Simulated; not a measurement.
C5H2BF7O3

Input

```
crystal:
  periodic: [false, false, false]
  atoms:
    - {symbol: O, position_ang: [1.623639, 0.083306, 2.131329]}
    - {symbol: B, position_ang: [0.320437, -0.306147, 1.861002]}
    - {symbol: F, position_ang: [-0.439232, -0.795266, 2.867730]}
    - {symbol: O, position_ang: [-0.431438, 0.897952, 1.250955]}
    - {symbol: C, position_ang: [-0.512694, 1.089494, 0.006556]}
    - {symbol: C, position_ang: [-1.106817, 2.446393, -0.374717]}
    - {symbol: F, position_ang: [-1.142595, 2.599640, -1.696441]}
    - {symbol: F, position_ang: [-2.345986, 2.545364, 0.093545]}
    - {symbol: F, position_ang: [-0.376232, 3.425576, 0.142446]}
    - {symbol: C, position_ang: [-0.147164, 0.166753, -0.957601]}
    - {symbol: C, position_ang: [0.235288, -1.074572, -0.480623]}
    - {symbol: C, position_ang: [0.513528, -2.241144, -1.429957]}
    - {symbol: F, position_ang: [0.395758, -1.863490, -2.700860]}
    - {symbol: F, position_ang: [1.743846, -2.699780, -1.239970]}
    - {symbol: F, position_ang: [-0.348802, -3.225524, -1.202372]}
    - {symbol: O, position_ang: [0.352030, -1.369599, 0.740499]}
    - {symbol: H, position_ang: [1.863577, -0.041053, 3.050526]}
    - {symbol: H, position_ang: [-0.234642, 0.373494, -2.010248]}
basis:
  gaussian: {orbitals: def2-TZVPP}
hamiltonian: {xc: pbe0, dispersion: d4}
output: {orbitals: {seedname: orbitals}}
```

Run with:

```sh
dft run in.yaml --threads 11 --pin off --events-out ev --progress --plain --max-ram 174080MiB --backend cuda --devices 0, --max-vram 75GiB
```

Geometry: PBE0-D4/def2-TZVP.

Level of theory: RKS PBE0-D4/def2-TZVPP.

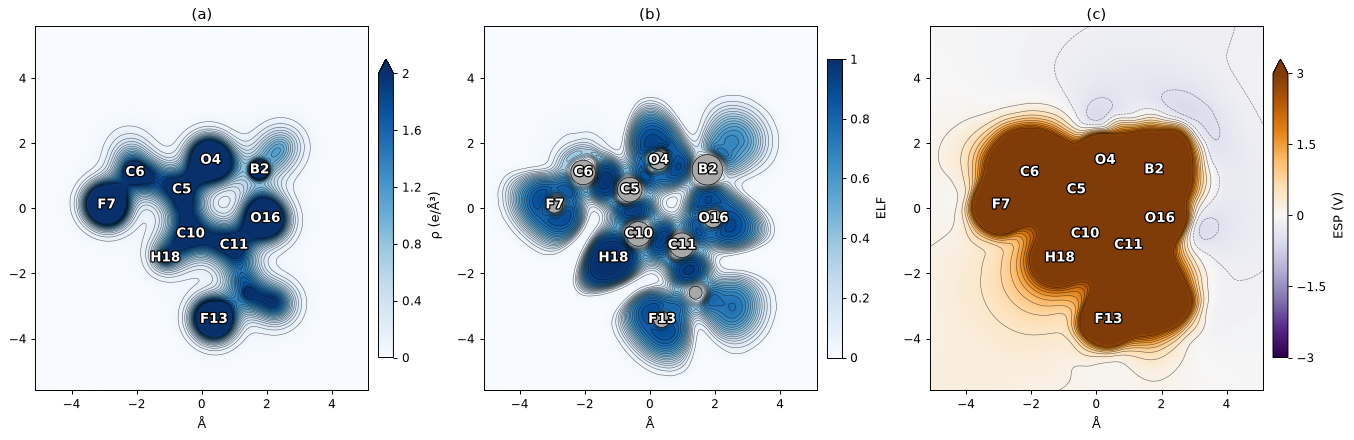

Figure 1. (a) total electron density; (b) ELF; (c) electrostatic potential on the plane of atoms C6, C5 and C10. Grey discs cover the atomic cores in the ELF map.

Question: Describe what can be read from this map.

Answer:
- Atoms in the plane: B, O, C, F and H.
- C–O (1.26 Å): the density is about 3 e/Å³ at the midpoint; the ELF peaks at about 0.85 between the atoms; a polar covalent bond.
- C–F (1.33 Å): ρ at the midpoint is about 2.4 e/Å³, with its minimum of 2 e/Å³ about 0.5 Å from C; the ELF peaks at about 0.85 between the atoms: a shared but strongly polarised pair.
- C–C (1.38 Å): ρ at the midpoint is about 2.2 e/Å³; the ELF peaks at about 0.95 between the atoms; a covalent bond.
- C–C (1.53 Å): ρ is about 1.8 e/Å³ halfway; the ELF peaks at about 1 between the atoms; a shared electron pair.
- The ELF also peaks beside F13, O16, F7 and O4, away from the bonds: lone-pair regions.
- In this plane, outside the dense part of the molecule, the potential is most negative (−0.6 V) near O4 and O16.

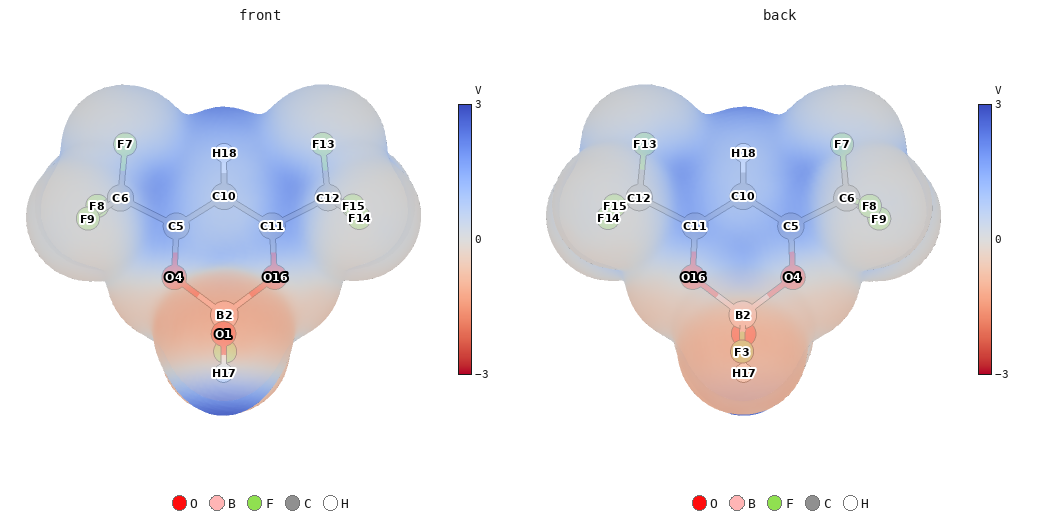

Figure 2. The electrostatic potential painted on the density surface at 0.002 e/bohr³, seen from the front and from behind; red is negative and blue positive.

Question: Where is the surface potential most negative and most positive?

Answer: The most negative region (about −1.2 V) lies over O1, the most positive (about +2.4 V) over H17. O1 is a likely acceptor of a hydrogen bond.

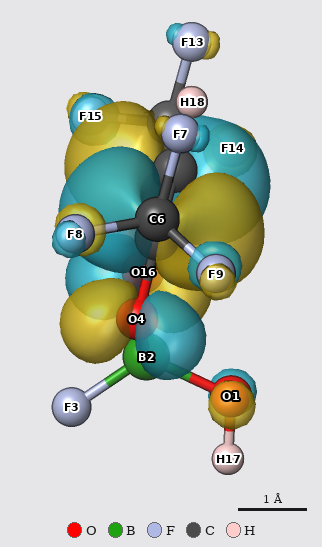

Figure 3. The LUMO at ±0.1 Å⁻³ᐟ² (yellow and cyan are the two phases), seen at an oblique angle.

Question: What is the character of this orbital?

Answer: It lies mainly on C5 (about 25 %), C11 (about 25 %), O16 (about 15 %), O4 (about 15 %) and C10 (about 10 %). Its energy is −3.60 eV.

Run time: the PBE0-D4/def2-TZVPP single point behind this (18 atoms in its input) needed 4.1 s (wall time) on one NVIDIA H100 GPU, with 11 threads of AMD EPYC 7R13. The host was shared with other jobs. The program was a development build.
